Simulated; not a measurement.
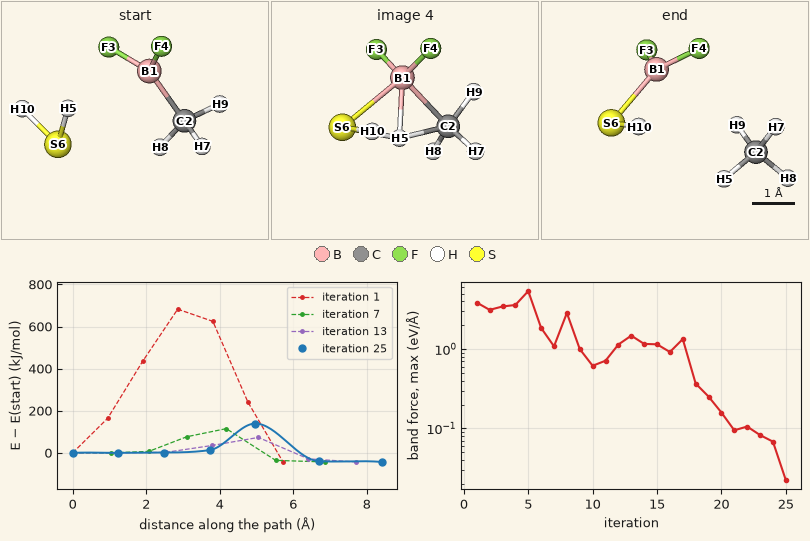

A nudged-elastic-band calculation for CH5BF2S, made up of CH3BF2 and H₂S. Images are numbered from 0 (start) to 6 (end). The plot follows the band through its iterations. The picture is a ball-and-stick view, seen at a tilt.

The calculation used RKS PBE0-D4/def2-SVP.

Input
```yaml
crystal:
  periodic: [false, false, false]
  atoms:
    - {symbol: B, position_ang: [-0.478174, 0.689551, -0.377565]}
    - {symbol: C, position_ang: [0.585149, 0.179658, -1.390589]}
    - {symbol: F, position_ang: [-1.723669, 0.230608, -0.371244]}
    - {symbol: F, position_ang: [-0.239937, 1.703508, 0.445235]}
    - {symbol: H, position_ang: [0.189745, -0.210550, 2.708846]}
    - {symbol: S, position_ang: [0.234410, -1.322706, 1.959247]}
    - {symbol: H, position_ang: [1.600011, 0.306998, -1.012955]}
    - {symbol: H, position_ang: [0.424719, -0.865661, -1.655839]}
    - {symbol: H, position_ang: [0.505236, 0.765585, -2.313968]}
    - {symbol: H, position_ang: [-1.097689, -1.476993, 2.008832]}
basis:
  gaussian: {orbitals: def2-SVP}
hamiltonian: {xc: pbe0, dispersion: d4}
neb:
  images: 5
  climbing: true
  max_iterations: 40
  initial_path: idpp
  final_atoms:
    - {symbol: B, position_ang: [-1.511344, 0.365346, 0.688175]}
    - {symbol: C, position_ang: [1.328682, -0.210644, -1.169476]}
    - {symbol: F, position_ang: [-2.162618, 0.051926, -0.413859]}
    - {symbol: F, position_ang: [-1.046131, 1.593500, 0.811511]}
    - {symbol: H, position_ang: [1.289481, -0.923346, -0.345525]}
    - {symbol: S, position_ang: [-1.304774, -0.882707, 1.969725]}
    - {symbol: H, position_ang: [1.346879, 0.805611, -0.775615]}
    - {symbol: H, position_ang: [2.230084, -0.385806, -1.755863]}
    - {symbol: H, position_ang: [0.453562, -0.340001, -1.806153]}
    - {symbol: H, position_ang: [-0.624019, -0.073879, 2.797079]}
```

Launched with:
```bash
dft run in.yaml --threads 4 --pin off --events-out ev --progress --plain --max-ram 9574MiB
```

Q: Judge this run.

A: The run is converged, with reservations. The band converged in 25 iterations. The largest component of the band force went from 3.9 to 0.022 eV/Å. The climbing image converged on the top of the path. The largest force component is 0.28 eV/Å at the start and 0.25 eV/Å at the end; unless such forces sit on atoms held in place, that end is no minimum, and the barrier measured from it can be far off. The first iteration put the highest image at 682.8 kJ/mol. The energy climbs by 139.5 kJ/mol to image 4 and then falls by 182.4 kJ/mol, so the end point sits at −43.0 kJ/mol.

Limits of the set-up: the start holds two separate molecules, 3.0 Å apart at their closest, whose relative position is a soft coordinate.

The run took 5.2 min on 4 threads of Arm Neoverse N1 (shared host).
